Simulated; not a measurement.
System: the americium ion Am¹⁷⁺, configuration [Xe] 4f14 5d10. Theory: scalar-relativistic Kohn-Sham, LDA (Slater exchange, VWN5 correlation), spin-polarised, spherical densities, finite nucleus (computed with the in-house radial solver).

Wanted: the number of electrons inside radius r (solid) and the radial density 4πr²ρ (dashed).

The count levels off at 78 electrons. Half of them lie within 0.271 bohr, 90 % within 0.764 bohr and 99 % within 1.18 bohr. The radial density has minima at 0.0164, 0.0714 and 0.199 bohr, where the count stands at 1.8, 10.8 and 30.1; these part the shells that the density resolves.

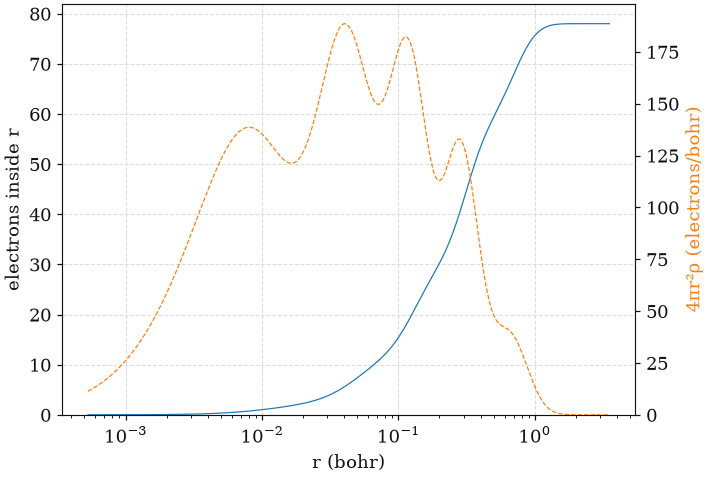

The run behind this took 0.27 s of wall time on one thread (processor not recorded).
